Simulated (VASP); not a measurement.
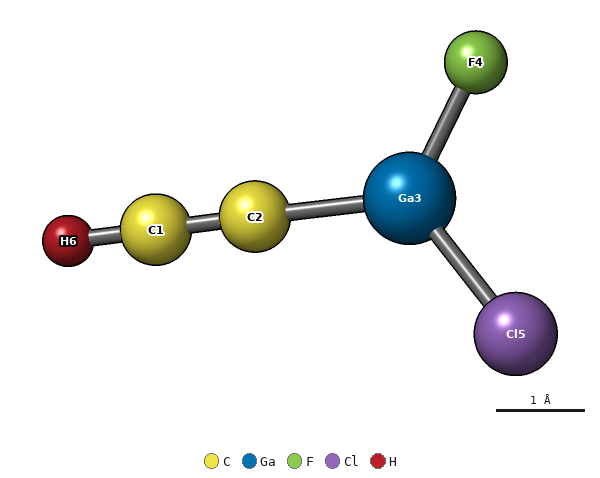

**Figure 1.** The structure as given in the input (ball-and-stick view of the molecule without its box, seen at a tilt; atoms are numbered from 1 in the order of the input). Bond lengths as drawn: Cl–Ga 2.11 Å, C–C 1.21 Å, C–Ga 1.88 Å, C–H 1.07 Å and F–Ga 1.74 Å.

Run report: GaHC2ClF, geometry relaxation (part 1 of 3)

System: GaHC2ClF (6 atoms in the cell).
Method: Kohn-Sham DFT of a periodic cell, SCAN with D3(BJ), VASP PAW PBE potentials, soft (VASP 6.6.1).

The run did not end well.

**INCAR**
```
SYSTEM = GaHC2ClF
  ALGO = Normal
  EDIFF = 1E-7
  EDIFFG = -0.01
  ENCUT = 400
  IBRION = 2
  ISIF = 2
  ISMEAR = 0
  IVDW = 12
  LASPH = .TRUE.
  LCHARG = .FALSE.
  LMIXTAU = .TRUE.
  LREAL = .FALSE.
  LWAVE = .FALSE.
  METAGGA = SCAN
  NELM = 60
  NSW = 60
  PREC = Accurate
  SIGMA = 0.01
```

**KPOINTS**
```
k-points
0
G
  1 1 1
  0 0 0
```

**POSCAR**
```
GaHC2ClF
1.0
   14.0000000000      0.0000000000      0.0000000000
    0.0000000000     12.0000000000      0.0000000000
    0.0000000000      0.0000000000     14.0000000000
C Ga F Cl H
2 1 1 1 1
Cartesian
    8.2991500200      6.9273999600      8.6139999400
    7.4181500400      6.6008000400      7.8585000200
    6.0517500400      6.1094000400      6.6630999400
    4.9482500200      4.8281000400      7.0661999800
    5.7107499400      7.0089000000      4.7831999600
    9.0777499400      7.2138999600      9.2848000000
```

Run on 1 thread of AMD EPYC (Zen 3), 192 GiB of memory available, shared host.

Run as:
```bash
cat potpaw_PBE.64/C_s/POTCAR potpaw_PBE.64/Ga_d/POTCAR potpaw_PBE.64/F_s/POTCAR potpaw_PBE.64/Cl/POTCAR potpaw_PBE.64/H_s/POTCAR > POTCAR
mpirun -np 1 vasp_gam > vasp.out
```

**OSZICAR**
```
N       E                     dE             d eps       ncg     rms          rms(c)
DAV:   1     0.287262955151E+03    0.28726E+03   -0.10174E+04    60   0.828E+02
DAV:   2     0.335344809262E+02   -0.25373E+03   -0.24279E+03    64   0.232E+02
DAV:   3    -0.554175810944E+02   -0.88952E+02   -0.88691E+02    58   0.139E+02
DAV:   4    -0.645238752315E+02   -0.91063E+01   -0.90821E+01    64   0.616E+01
DAV:   5    -0.645945160359E+02   -0.70641E-01   -0.70514E-01    58   0.542E+00    0.205E+01
DAV:   6    -0.560706595705E+02    0.85239E+01   -0.90613E+00    64   0.484E+01    0.146E+01
DAV:   7    -0.516558045517E+02    0.44149E+01   -0.24794E+00    72   0.219E+01    0.607E+00
DAV:   8    -0.557806971825E+02   -0.41249E+01   -0.26870E+00    44   0.136E+01    0.283E+00
DAV:   9    -0.535487221855E+02    0.22320E+01   -0.55532E-01    44   0.799E+00    0.172E+00
DAV:  10    -0.546536695666E+02   -0.11049E+01   -0.32590E-01    44   0.542E+00    0.901E-01
DAV:  11    -0.531841557632E+02    0.14695E+01   -0.28297E-01    44   0.481E+00    0.573E-01
DAV:  12    -0.530472504265E+02    0.13691E+00   -0.66691E-02    44   0.275E+00    0.295E-01
DAV:  13    -0.529586326638E+02    0.88618E-01   -0.42009E-02    44   0.216E+00    0.247E-01
DAV:  14    -0.529602257899E+02   -0.15931E-02   -0.22612E-02    44   0.165E+00    0.927E-02
DAV:  15    -0.528930727259E+02    0.67153E-01   -0.40877E-02    44   0.196E+00    0.987E-02
DAV:  16    -0.528926910291E+02    0.38170E-03   -0.10973E-02    44   0.111E+00    0.679E-02
DAV:  17    -0.528971296955E+02   -0.44387E-02   -0.12725E-02    44   0.119E+00    0.478E-02
DAV:  18    -0.528923376377E+02    0.47921E-02   -0.13318E-02    44   0.109E+00    0.651E-02
DAV:  19    -0.528700427643E+02    0.22295E-01   -0.15263E-02    44   0.135E+00    0.923E-02
DAV:  20    -0.528695884854E+02    0.45428E-03   -0.13772E-03    44   0.419E-01    0.822E-02
DAV:  21    -0.528899810949E+02   -0.20393E-01   -0.58503E-03    44   0.764E-01    0.476E-02
DAV:  22    -0.528968669347E+02   -0.68858E-02   -0.48865E-03    44   0.785E-01    0.342E-02
DAV:  23    -0.528981284490E+02   -0.12615E-02   -0.16908E-03    44   0.436E-01    0.277E-02
DAV:  24    -0.528981487405E+02   -0.20292E-04   -0.82221E-04    44   0.297E-01    0.262E-02
DAV:  25    -0.528989870832E+02   -0.83834E-03   -0.79703E-04    44   0.288E-01    0.209E-02
DAV:  26    -0.528959984309E+02    0.29887E-02   -0.18236E-03    44   0.392E-01    0.176E-02
DAV:  27    -0.528972927781E+02   -0.12943E-02   -0.46100E-04    44   0.219E-01    0.138E-02
DAV:  28    -0.528987736609E+02   -0.14809E-02   -0.54897E-04    44   0.228E-01    0.119E-02
DAV:  29    -0.528992258271E+02   -0.45217E-03   -0.40911E-04    44   0.241E-01    0.144E-02
DAV:  30    -0.528995324997E+02   -0.30667E-03   -0.21351E-04    44   0.154E-01    0.175E-02
DAV:  31    -0.528994445647E+02    0.87935E-04   -0.46174E-05    50   0.749E-02    0.152E-02
DAV:  32    -0.528994204438E+02    0.24121E-04   -0.31413E-05    44   0.643E-02    0.124E-02
DAV:  33    -0.528995165595E+02   -0.96116E-04   -0.11519E-04    44   0.119E-01    0.709E-03
DAV:  34    -0.528995560379E+02   -0.39478E-04   -0.30126E-05    44   0.666E-02    0.496E-03
DAV:  35    -0.528995695622E+02   -0.13524E-04   -0.20845E-05    44   0.612E-02    0.490E-03
DAV:  36    -0.528995762442E+02   -0.66820E-05   -0.91571E-06    44   0.347E-02    0.348E-03
DAV:  37    -0.528995822023E+02   -0.59581E-05   -0.21176E-05    44   0.521E-02    0.406E-03
DAV:  38    -0.528995852318E+02   -0.30295E-05   -0.89901E-06    44   0.337E-02    0.429E-03
DAV:  39    -0.528995882840E+02   -0.30522E-05   -0.90973E-06    44   0.341E-02    0.365E-03
DAV:  40    -0.528995889284E+02   -0.64433E-06   -0.19350E-06    44   0.171E-02    0.281E-03
DAV:  41    -0.528995933874E+02   -0.44591E-05   -0.30982E-06    44   0.212E-02    0.219E-03
DAV:  42    -0.528995959465E+02   -0.25591E-05   -0.84953E-06    44   0.379E-02    0.777E-04
DAV:  43    -0.528995977430E+02   -0.17964E-05   -0.56194E-06    44   0.323E-02    0.377E-04
DAV:  44    -0.528995981196E+02   -0.37659E-06   -0.17564E-06    44   0.174E-02    0.411E-04
DAV:  45    -0.528995986776E+02   -0.55805E-06   -0.20747E-06    44   0.191E-02    0.328E-04
DAV:  46    -0.528995977908E+02    0.88678E-06   -0.18532E-06    44   0.183E-02    0.192E-04
DAV:  47    -0.528995973294E+02    0.46148E-06   -0.98880E-07    44   0.127E-02    0.190E-04
DAV:  48    -0.528995973924E+02   -0.63024E-07   -0.49836E-07    36   0.852E-03
   1 F= -.52925006E+02 E0= -.52925006E+02  d E =-.529250E+02
       N       E                     dE             d eps       ncg     rms          rms(c)
DAV:   1    -0.524760825552E+02    0.42351E+00   -0.13706E+01    52   0.261E+01    0.224E+00
DAV:   2    -0.524638019045E+02    0.12281E-01   -0.85650E-01    56   0.956E+00    0.180E+00
DAV:   3    -0.524838676669E+02   -0.20066E-01   -0.75674E-02    44   0.299E+00    0.137E+00
DAV:   4    -0.524743762670E+02    0.94914E-02   -0.67249E-02    44   0.244E+00    0.718E-01
DAV:   5    -0.524692439710E+02    0.51323E-02   -0.80106E-02    44   0.252E+00    0.147E-01
DAV:   6    -0.524857958523E+02   -0.16552E-01   -0.43518E-02    44   0.182E+00    0.167E-01
DAV:   7    -0.524846406745E+02    0.11552E-02   -0.28106E-03    44   0.527E-01    0.151E-01
DAV:   8    -0.524862936811E+02   -0.16530E-02   -0.13216E-03    44   0.328E-01    0.114E-01
DAV:   9    -0.524868521233E+02   -0.55844E-03   -0.52457E-03    44   0.733E-01    0.329E-02
DAV:  10    -0.524881268323E+02   -0.12747E-02   -0.24033E-03    44   0.456E-01    0.352E-02
DAV:  11    -0.524881301900E+02   -0.33577E-05   -0.16306E-04    50   0.126E-01    0.391E-02
DAV:  12    -0.524881241985E+02    0.59915E-05   -0.18989E-05    44   0.427E-02    0.383E-02
DAV:  13    -0.524882514313E+02   -0.12723E-03   -0.25946E-04    44   0.163E-01    0.224E-02
DAV:  14    -0.524884303207E+02   -0.17889E-03   -0.57633E-04    44   0.225E-01    0.583E-02
DAV:  15    -0.524884331791E+02   -0.28584E-05   -0.11646E-04    44   0.107E-01    0.458E-02
DAV:  16    -0.524884399110E+02   -0.67319E-05   -0.10393E-04    44   0.980E-02    0.364E-02
DAV:  17    -0.524885482187E+02   -0.10831E-03   -0.55417E-04    44   0.205E-01    0.118E-02
DAV:  18    -0.524885624727E+02   -0.14254E-04   -0.33657E-04    44   0.158E-01    0.225E-02
DAV:  19    -0.524885861146E+02   -0.23642E-04   -0.12866E-04    44   0.102E-01    0.316E-02
DAV:  20    -0.524885839704E+02    0.21442E-05   -0.15440E-04    44   0.107E-01    0.308E-02
DAV:  21    -0.524885994089E+02   -0.15438E-04   -0.14383E-04    44   0.104E-01    0.235E-02
DAV:  22    -0.524886330637E+02   -0.33655E-04   -0.26275E-04    44   0.137E-01    0.669E-03
DAV:  23    -0.524886100814E+02    0.22982E-04   -0.14971E-04    44   0.104E-01    0.760E-03
DAV:  24    -0.524886091750E+02    0.90642E-06   -0.94800E-06    44   0.280E-02    0.119E-02
DAV:  25    -0.524886111811E+02   -0.20061E-05   -0.58915E-06    44   0.230E-02    0.121E-02
DAV:  26    -0.524886142874E+02   -0.31064E-05   -0.10426E-05    44   0.308E-02    0.268E-03
DAV:  27    -0.524886151714E+02   -0.88400E-06   -0.64171E-06    44   0.238E-02    0.138E-03
DAV:  28    -0.524886176587E+02   -0.24873E-05   -0.88648E-06    44   0.271E-02    0.162E-03
DAV:  29    -0.524886183502E+02   -0.69148E-06   -0.32237E-06    44   0.178E-02    0.145E-03
DAV:  30    -0.524886196137E+02   -0.12636E-05   -0.26661E-06    44   0.167E-02    0.389E-04
DAV:  31    -0.524886202530E+02   -0.63929E-06   -0.25122E-06    44   0.160E-02    0.103E-03
DAV:  32    -0.524886202357E+02    0.17374E-07   -0.12804E-06    44   0.121E-02    0.281E-04
DAV:  33    -0.524886202384E+02   -0.27358E-08   -0.49456E-07    44   0.801E-03
   2 F= -.52514050E+02 E0= -.52514050E+02  d E =0.410956E+00
       N       E                     dE             d eps       ncg     rms          rms(c)
DAV:   1    -0.528867096296E+02   -0.39809E+00   -0.10915E+01    44   0.238E+01    0.244E+00
DAV:   2    -0.529844089788E+02   -0.97699E-01   -0.75296E-01    56   0.803E+00    0.144E+00
DAV:   3    -0.528903412347E+02    0.94068E-01   -0.13012E-01    52   0.411E+00    0.720E-01
DAV:   4    -0.529023661047E+02   -0.12025E-01   -0.10345E-01    44   0.272E+00    0.718E-01
DAV:   5    -0.528931144458E+02    0.92517E-02   -0.47329E-02    44   0.189E+00    0.496E-01
DAV:   6    -0.528939343031E+02   -0.81986E-03   -0.12142E-02    44   0.117E+00    0.295E-01
DAV:   7    -0.528992420168E+02   -0.53077E-02   -0.21730E-02    44   0.142E+00    0.114E-01
DAV:   8    -0.529042094678E+02   -0.49675E-02   -0.91345E-03    44   0.951E-01    0.620E-02
DAV:   9    -0.529045991800E+02   -0.38971E-03   -0.11030E-03    44   0.355E-01    0.432E-02
DAV:  10    -0.529038583293E+02    0.74085E-03   -0.31774E-03    44   0.503E-01    0.217E-02
DAV:  11    -0.529048497449E+02   -0.99142E-03   -0.16750E-03    44   0.368E-01    0.134E-02
DAV:  12    -0.529047743748E+02    0.75370E-04   -0.62298E-04    44   0.252E-01    0.940E-03
DAV:  13    -0.529047439298E+02    0.30445E-04   -0.95431E-04    44   0.302E-01    0.103E-02
DAV:  14    -0.529051773705E+02   -0.43344E-03   -0.77274E-04    44   0.262E-01    0.765E-03
DAV:  15    -0.529051606644E+02    0.16706E-04   -0.89472E-05    50   0.909E-02    0.523E-03
DAV:  16    -0.529052405075E+02   -0.79843E-04   -0.30726E-05    44   0.555E-02    0.397E-03
DAV:  17    -0.529052950703E+02   -0.54563E-04   -0.68118E-05    44   0.809E-02    0.390E-03
DAV:  18    -0.529053142054E+02   -0.19135E-04   -0.12365E-04    44   0.106E-01    0.364E-03
DAV:  19    -0.529053155919E+02   -0.13865E-05   -0.29565E-05    44   0.516E-02    0.249E-03
DAV:  20    -0.529053159352E+02   -0.34334E-06   -0.34479E-06    44   0.189E-02    0.155E-03
DAV:  21    -0.529053173068E+02   -0.13715E-05   -0.15688E-06    44   0.142E-02    0.128E-03
DAV:  22    -0.529053268394E+02   -0.95327E-05   -0.56809E-06    44   0.251E-02    0.518E-04
DAV:  23    -0.529053310560E+02   -0.42165E-05   -0.75250E-06    44   0.286E-02    0.766E-04
DAV:  24    -0.529053309555E+02    0.10047E-06   -0.22628E-06    50   0.153E-02    0.438E-04
DAV:  25    -0.529053313064E+02   -0.35090E-06   -0.10577E-06    44   0.110E-02    0.359E-04
DAV:  26    -0.529053324331E+02   -0.11267E-05   -0.17470E-06    44   0.141E-02    0.274E-04
DAV:  27    -0.529053325512E+02   -0.11810E-06   -0.16153E-06    44   0.136E-02    0.279E-04
DAV:  28    -0.529053326499E+02   -0.98685E-07   -0.72806E-07    44   0.983E-03
   3 F= -.52930744E+02 E0= -.52930744E+02  d E =-.573740E-02
       N       E                     dE             d eps       ncg     rms          rms(c)
DAV:   1    -0.528960839710E+02    0.92486E-02   -0.15923E+00    50   0.919E+00    0.745E-01
DAV:   2    -0.528975279780E+02   -0.14440E-02   -0.98260E-02    52   0.301E+00    0.297E-01
DAV:   3    -0.529032123938E+02   -0.56844E-02   -0.22273E-02    44   0.148E+00    0.192E-01
DAV:   4    -0.529040119557E+02   -0.79956E-03   -0.91675E-03    44   0.922E-01    0.102E-01
DAV:   5    -0.529042637587E+02   -0.25180E-03   -0.60789E-03    44   0.824E-01    0.347E-02
DAV:   6    -0.529051223685E+02   -0.85861E-03   -0.27191E-03    44   0.509E-01    0.368E-02
DAV:   7    -0.529051098754E+02    0.12493E-04   -0.25994E-04    44   0.154E-01    0.278E-02
DAV:   8    -0.529053754696E+02   -0.26559E-03   -0.29673E-04    44   0.160E-01    0.146E-02
DAV:   9    -0.529053796404E+02   -0.41708E-05   -0.16843E-04    44   0.141E-01    0.584E-03
DAV:  10    -0.529054825842E+02   -0.10294E-03   -0.69304E-05    44   0.848E-02    0.462E-03
DAV:  11    -0.529055179087E+02   -0.35325E-04   -0.10767E-04    44   0.109E-01    0.351E-03
DAV:  12    -0.529055812908E+02   -0.63382E-04   -0.18463E-04    44   0.137E-01    0.196E-03
DAV:  13    -0.529055880769E+02   -0.67861E-05   -0.18197E-04    44   0.136E-01    0.132E-03
DAV:  14    -0.529056059456E+02   -0.17869E-04   -0.14641E-04    44   0.120E-01    0.970E-04
DAV:  15    -0.529056042270E+02    0.17187E-05   -0.67437E-05    44   0.786E-02    0.812E-04
DAV:  16    -0.529056073701E+02   -0.31431E-05   -0.17546E-05    44   0.421E-02    0.106E-03
DAV:  17    -0.529056070430E+02    0.32708E-06   -0.74091E-07    44   0.993E-03    0.145E-03
DAV:  18    -0.529056093348E+02   -0.22918E-05   -0.46077E-06    44   0.254E-02    0.135E-03
DAV:  19    -0.529056118407E+02   -0.25059E-05   -0.54433E-06    44   0.271E-02    0.149E-03
DAV:  20    -0.529056119860E+02   -0.14528E-06   -0.44965E-06    44   0.208E-02    0.170E-03
DAV:  21    -0.529056128995E+02   -0.91347E-06   -0.29468E-06    44   0.174E-02    0.234E-03
DAV:  22    -0.529056134096E+02   -0.51016E-06   -0.20055E-06    44   0.152E-02    0.338E-03
DAV:  23    -0.529056134901E+02   -0.80483E-07   -0.77311E-07    44   0.102E-02
   4 F= -.52931074E+02 E0= -.52931074E+02  d E =-.330335E-03
       N       E                     dE             d eps       ncg     rms          rms(c)
DAV:   1    -0.529070499449E+02   -0.14365E-02   -0.35924E-01    50   0.438E+00    0.342E-01
DAV:   2    -0.529123195074E+02   -0.52696E-02   -0.24539E-02    52   0.150E+00    0.138E-01
DAV:   3    -0.529086343416E+02    0.36852E-02   -0.83394E-03    44   0.832E-01    0.843E-02
DAV:   4    -0.529081795772E+02    0.45476E-03   -0.16306E-03    44   0.407E-01    0.513E-02
DAV:   5    -0.529078656369E+02    0.31394E-03   -0.16810E-03    44   0.415E-01    0.202E-02
DAV:   6    -0.529084939263E+02   -0.62829E-03   -0.88171E-04    44   0.287E-01    0.166E-02
DAV:   7    -0.529085284525E+02   -0.34526E-04   -0.13114E-04    44   0.109E-01    0.100E-02
DAV:   8    -0.529085608828E+02   -0.32430E-04   -0.10202E-04    44   0.923E-02    0.542E-03
DAV:   9    -0.529086074130E+02   -0.46530E-04   -0.14437E-04    44   0.123E-01    0.258E-03
DAV:  10    -0.529086172650E+02   -0.98519E-05   -0.73528E-05    44   0.862E-02    0.200E-03
DAV:  11    -0.529086384385E+02   -0.21173E-04   -0.10214E-04    44   0.101E-01    0.146E-03
DAV:  12    -0.529086590937E+02   -0.20655E-04   -0.13926E-04    44   0.114E-01    0.103E-03
DAV:  13    -0.529086667220E+02   -0.76282E-05   -0.54660E-05    44   0.721E-02    0.106E-03
DAV:  14    -0.529086706802E+02   -0.39582E-05   -0.11681E-05    44   0.321E-02    0.919E-04
DAV:  15    -0.529086713896E+02   -0.70937E-06   -0.72317E-06    44   0.258E-02    0.661E-04
DAV:  16    -0.529086772736E+02   -0.58841E-05   -0.11044E-05    44   0.323E-02    0.286E-04
DAV:  17    -0.529086773757E+02   -0.10209E-06   -0.98278E-06    44   0.294E-02    0.333E-04
DAV:  18    -0.529086778500E+02   -0.47424E-06   -0.24155E-06    44   0.162E-02    0.261E-04
DAV:  19    -0.529086782498E+02   -0.39985E-06   -0.76812E-07    44   0.100E-02    0.290E-04
DAV:  20    -0.529086791542E+02   -0.90439E-06   -0.78151E-07    44   0.103E-02    0.260E-04
DAV:  21    -0.529086794057E+02   -0.25144E-06   -0.10837E-06    44   0.117E-02    0.138E-04
DAV:  22    -0.529086794554E+02   -0.49727E-07   -0.50944E-07    36   0.830E-03
   5 F= -.52934116E+02 E0= -.52934116E+02  d E =-.337280E-02
       N       E                     dE             d eps       ncg     rms          rms(c)
DAV:   1    -0.529086892887E+02   -0.98830E-05   -0.28202E-03    44   0.388E-01    0.308E-02
DAV:   2    -0.529083833661E+02    0.30592E-03   -0.33902E-04    44   0.168E-01    0.117E-02
DAV:   3    -0.529086287411E+02   -0.24538E-03   -0.17808E-04    44   0.124E-01    0.708E-03
DAV:   4    -0.529086657477E+02   -0.37007E-04   -0.63420E-05    44   0.660E-02    0.452E-03
DAV:   5    -0.529086638249E+02    0.19227E-05   -0.23906E-05    44   0.515E-02    0.206E-03
DAV:   6    -0.529086718276E+02   -0.80027E-05   -0.83275E-06    44   0.303E-02    0.143E-03
DAV:   7    -0.529086722259E+02   -0.39825E-06   -0.18587E-06    44   0.155E-02    0.105E-03
DAV:   8    -0.529086725713E+02   -0.34544E-06   -0.15256E-06    44   0.145E-02    0.523E-04
DAV:   9    -0.529086731987E+02   -0.62739E-06   -0.18940E-06    44   0.161E-02    0.210E-04
DAV:  10    -0.529086733925E+02   -0.19379E-06   -0.13435E-06    44   0.133E-02    0.191E-04
DAV:  11    -0.529086735981E+02   -0.20565E-06   -0.12193E-06    44   0.125E-02    0.161E-04
DAV:  12    -0.529086740268E+02   -0.42868E-06   -0.10936E-06    44   0.119E-02    0.807E-05
DAV:  13    -0.529086742028E+02   -0.17601E-06   -0.78365E-07    44   0.103E-02    0.112E-04
DAV:  14    -0.529086743378E+02   -0.13498E-06   -0.60792E-07    44   0.902E-03    0.928E-05
DAV:  15    -0.529086743537E+02   -0.15955E-07   -0.50976E-07    44   0.832E-03
   6 F= -.52934109E+02 E0= -.52934109E+02  d E =-.336561E-02
       N       E                     dE             d eps       ncg     rms          rms(c)
```

The SCAN+D3(BJ) relaxation behind this (6 atoms in its input) was stopped at its time limit after 56 min of wall time on one MPI rank of AMD EPYC 7R13 (Zen 3). The machine was shared with other jobs.
